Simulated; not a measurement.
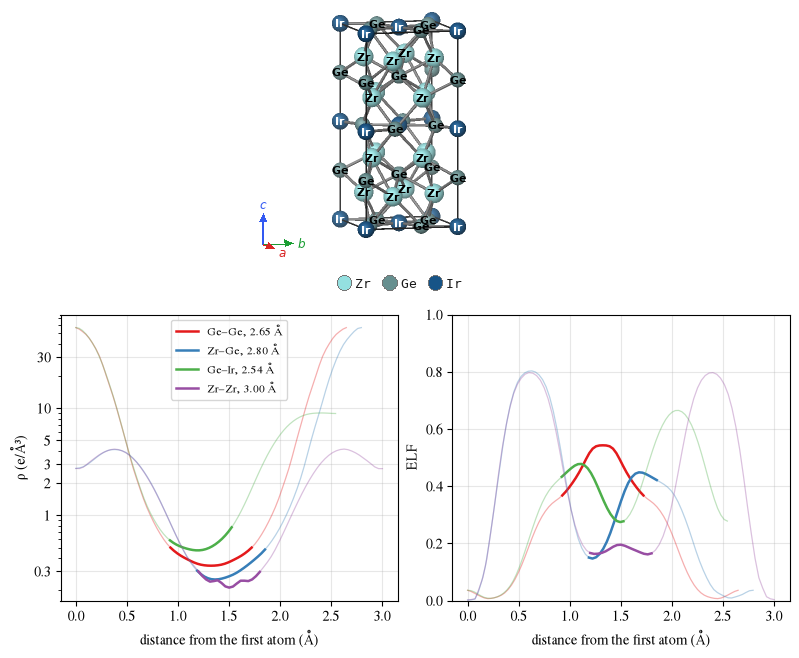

Figure. Zr4Ge3Ir. Valence pseudo-density and electron localisation function along straight lines between neighbouring atoms. Thin, pale parts lie inside the atomic spheres. The structure is drawn too.

Space group I4/mcm; a generated structure, not necessarily the stable one; computed without spin polarisation.

The calculation used DFT PBE, scalar-relativistic, plane waves, PAW.

Core electrons are frozen (PAW), and the valence fields are smoothed inside the atomic spheres.

> Compare the contacts.

Ge–Ge (2.65 Å): the density is about 0.34 e/Å³ at the midpoint; the ELF reaches about 0.55 near the midpoint.
Zr–Ge (2.80 Å): ρ at the midpoint is about 0.25 e/Å³; the ELF is about 0.25 at the midpoint: no localised pair shows between them.
Ge–Ir (2.54 Å): the density is about 0.48 e/Å³ at the midpoint; the ELF is about 0.40 at the midpoint.
Zr–Zr (3.00 Å): ρ at the midpoint is about 0.21 e/Å³; the ELF is about 0.20 at the midpoint; no localised pair shows between them.

Cost: the PBE single point behind this (16 atoms in its input) needed 3 min (wall time) on one thread of AMD EPYC 9R45 (Zen 5), with a peak memory of 2.2 GiB. The host was shared with other jobs. The program was a development build.
